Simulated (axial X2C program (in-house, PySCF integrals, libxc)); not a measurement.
# Run report: HsO, relativistic diatomic calculation

System: HsO, single determinant with M_S = 2 and |Λ| = 0.
Method: r2SCAN0, spin-free X2C-1e, Hs dyall-cv3z, O dyall-av3z (cores contracted) (axial X2C program (in-house, PySCF integrals, libxc)).

Summary:

- outcome: converged
- bond length rₑ: 1.762 Å
- ωₑ: 1007 cm⁻¹
- energy at the minimum: −42689.06043 hartree
- depth below the fragments: 4.91 eV
- largest ⟨S²⟩ along the curve: 6.04
- hardware: 1 thread of Arm Neoverse V2, 24 GiB of memory available, shared host
- wall time: 8.5 s

Remarks:

Caveats: 5 of the 10 points asked for were kept.

The input:
```
{"zs": [108, 8], "q": 0, "bas": ["dyall-cv3z", "dyall-av3z"], "levels": ["PBE0", "HF", "r2SCAN0"], "cc": true, "r0": 1.82, "thr": -2.0, "nmax": 90, "npts": 10, "nst": 2, "ntry": 6}
```

The line is the task of a batch: nuclear charges, charge, bases, the levels to run, a first guess of the distance and further settings. This report covers r2SCAN0 without spin-orbit coupling. The log is that of the reference distance 1.713 Å.

The run was one of a batch that the task file lists, launched with:
```bash
python <driver script> task.json out
```

Output:
```
spin-free X2C-1e  r2SCAN0
basis functions 275  fitting functions 1224  grid points 5074
iter        total energy     max residual
   1     -42689.050413657     8.08e-01
   2     -42689.057393706     3.95e-03
   3     -42689.055971272     1.04e-02
   4     -42689.057644604     1.53e-03
   5     -42689.057684120     2.88e-04
   6     -42689.057686365     8.37e-05
   7     -42689.057686671     5.96e-05
   8     -42689.057686770     2.51e-05
   9     -42689.057686787     9.24e-06
  10     -42689.057686789     3.69e-06
  11     -42689.057686789     1.39e-06
converged
one-electron -58067.30980726  Coulomb 15783.53428012  exact exchange -165.20732164  xc functional -506.98033144  nuclear repulsion 266.90549342
```

The points of the curve:

| R (Å) | E (hartree) | dipole (D; origin at the first atom, positive when the second is positive) | highest filled (eV) | lowest empty (eV) |
| --- | --- | --- | --- | --- |
| 1.662 | −42689.047814 | −2.41 | −6.45 | −3.31 |
| 1.713 | −42689.057687 | −2.75 | −6.68 | −3.32 |
| 1.773 | −42689.060319 | −3.11 | −6.94 | −3.34 |
| 1.833 | −42689.055876 | −3.42 | −7.17 | −3.37 |
| 1.910 | −42689.042972 | −3.76 | −7.45 | −3.42 |

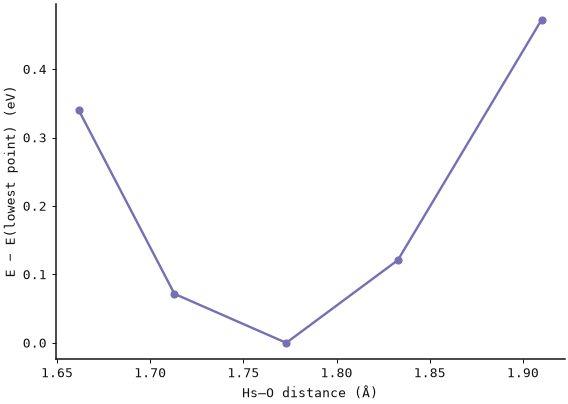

Figure 1. Energy at 5 bond lengths, for one set of occupations held fixed; the line joins the points. A polynomial of degree 3 through 5 points gives rₑ = 1.762 Å, ωₑ = 1007 cm⁻¹ and Bₑ = 0.3595 cm⁻¹. The minimum lies 4.91 eV below Hs + O, each computed as one determinant at the same level.

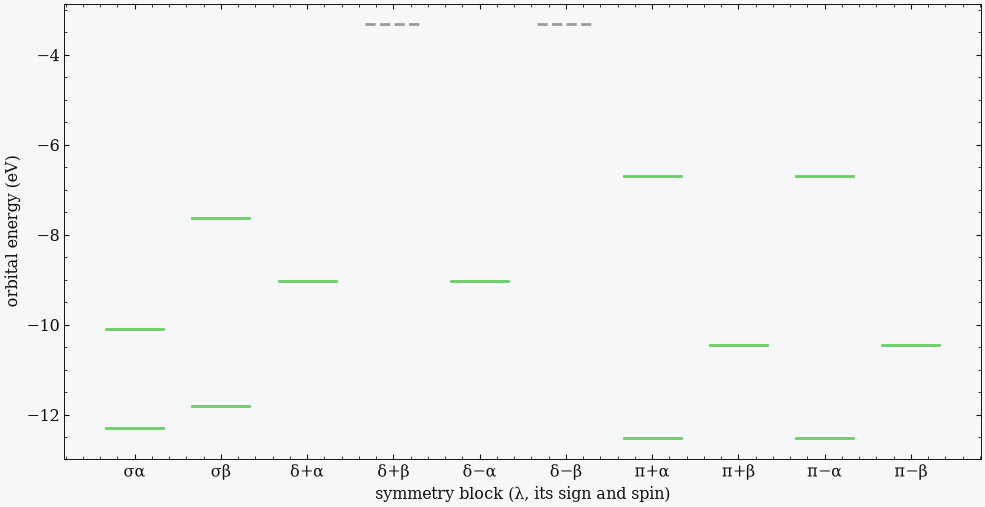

Figure 2. Orbital energies near the frontier at 1.71 Å, filled (solid) and empty (dashed); a label such as π−α means λ = −1 and α spin. The highest filled orbital (π−α; 50 % Hs d, 29 % O p) lies at −6.68 eV, the lowest empty one (δ−β; 98 % Hs d) at −3.32 eV.
